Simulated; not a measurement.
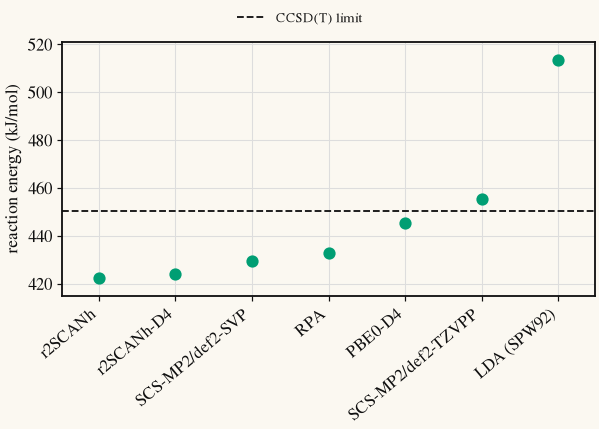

Electronic reaction energy of C₂H₉AsSi (C[AsH]C[SiH3]) → CH₇AsSi ([SiH3]C[AsH2]) + CH₂ ([CH2]) [triplet] (SMILES in brackets) at several levels (functionals in def2-TZVPP unless a basis is named), isolated molecules at PBE0-D4 triple-zeta geometries, minima by their frequencies, no zero-point or thermal terms. The line is frozen-core CCSD(T) at the basis limit (MP2 extrapolated from triple and quadruple zeta, plus CCSD(T) less MP2 in a smaller set). RPA holds a correlation term that converges slowly with the basis, so part of the distance to the limit is basis error. No dispersion term is added to r2SCANh. The distance of SCS-MP2/def2-SVP and SCS-MP2/def2-TZVPP to the limit includes basis error. The limit lies 10.2 kJ/mol from CCSD(T)/def2-TZVPP, so the line itself is uncertain by a part of that.

Question: What range do the values span, the line included?

Answer: From 422.3 kJ/mol (r2SCANh) to 513.6 kJ/mol (LDA (SPW92)).

Question: Give the values.

Answer:
| level | kJ/mol | less CCSD(T) limit |
| --- | --- | --- |
| r2SCANh | 422.3 | −27.9 |
| r2SCANh-D4 | 424.2 | −26.0 |
| SCS-MP2/def2-SVP | 429.6 | −20.6 |
| RPA | 432.8 | −17.4 |
| PBE0-D4 | 445.2 | −5.0 |
| SCS-MP2/def2-TZVPP | 455.3 | 5.1 |
| LDA (SPW92) | 513.6 | 63.4 |
| CCSD(T) limit | 450.2 | 0.0 |

Note: no scalar relativity up to krypton; outer-core shells are correlated without core-valence functions, which makes the correlated values less sure; one conformer of each flexible molecule; other spin states of the triplet species weren't compared here.
